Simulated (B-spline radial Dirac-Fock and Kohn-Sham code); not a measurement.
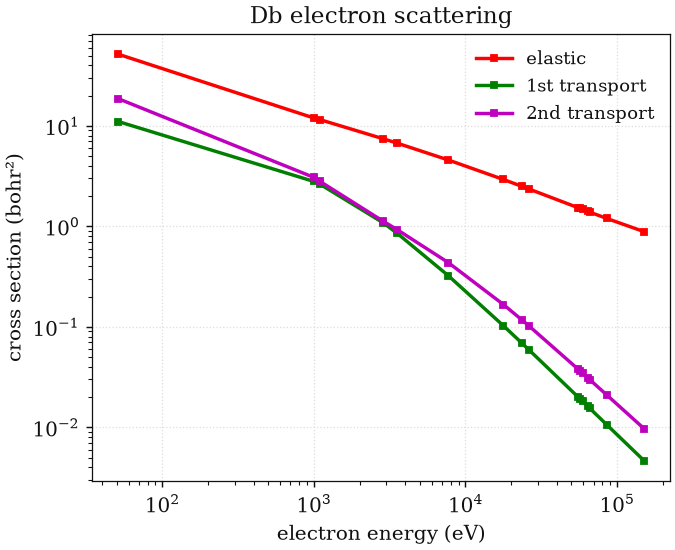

Integrated elastic and transport cross sections for electrons against energy. It refers to the dubnium atom. Level of theory: Dirac partial waves in the static Dirac–Fock field with Furness–McCarthy exchange, no polarisation or absorption; calculated with a radial B-spline solver.

What are the elastic and first transport cross sections at 64.0 keV?

1.41 and 0.0162 bohr².

Why does the transport cross section fall faster?

It weights each event by 1 − cos θ, and fast electrons are deflected by small angles: at 151 keV it is 190 times smaller than the elastic one.
